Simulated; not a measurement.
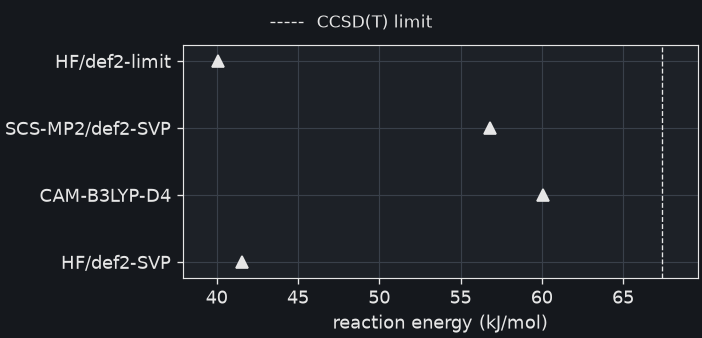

Electronic reaction energy of CH₆BNSi (CB1N[SiH2]1) → CH₆BNSi ([SiH3]N1BC1) (SMILES in brackets) at several levels (functionals in def2-TZVPP unless a basis is named), isolated molecules at PBE0-D4 triple-zeta geometries, minima by their frequencies, no zero-point or thermal terms. The line is frozen-core CCSD(T) at the basis limit (MP2 extrapolated from triple and quadruple zeta, plus CCSD(T) less MP2 in a smaller set). The distance of SCS-MP2/def2-SVP and HF/def2-SVP to the limit includes basis error.

What range do the values span, the line included?

Answer. From 40.1 kJ/mol (HF/def2-limit) to 67.4 kJ/mol (CCSD(T) limit).

Which level comes closest to the line (CCSD(T) limit), and which misses most?

Answer. Closest CAM-B3LYP-D4 (60.1 kJ/mol), against 67.4 kJ/mol; farthest HF/def2-limit (40.1 kJ/mol).
